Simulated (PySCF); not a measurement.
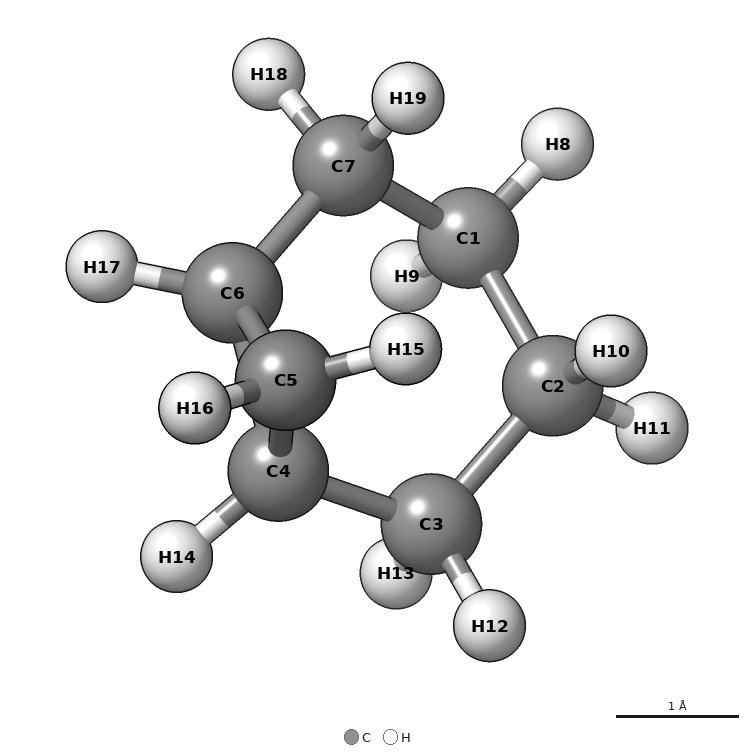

Atoms carry their numbers in the input. Computed geometry: PBE0-D3(BJ)/def2-SVP optimisation. No frequency run is at hand to confirm it as a minimum.

Estimate the angles C1–C2–H11, C1–C7–H18, C3–C4–C5, C3–C4–H14, C4–C3–H13, C4–C6–C5, C4–C6–H17, C5–C6–C7, C6–C5–H15, C6–C7–H18, C7–C1–H9, C7–C6–H17.

| angle | degrees |
| --- | --- |
| C1–C2–H11 | 110.7 |
| C1–C7–H18 | 109.7 |
| C3–C4–C5 | 121.5 |
| C3–C4–H14 | 113.9 |
| C4–C3–H13 | 108.2 |
| C4–C6–C5 | 59.6 |
| C4–C6–H17 | 115.6 |
| C5–C6–C7 | 119.9 |
| C6–C5–H15 | 117.0 |
| C6–C7–H18 | 109.4 |
| C7–C1–H9 | 109.6 |
| C7–C6–H17 | 115.0 |

Cost: the PBE0-D3(BJ)/def2-SVP geometry optimisation behind this (19 atoms in its input) took 42 s (wall time) on one thread (processor not recorded).
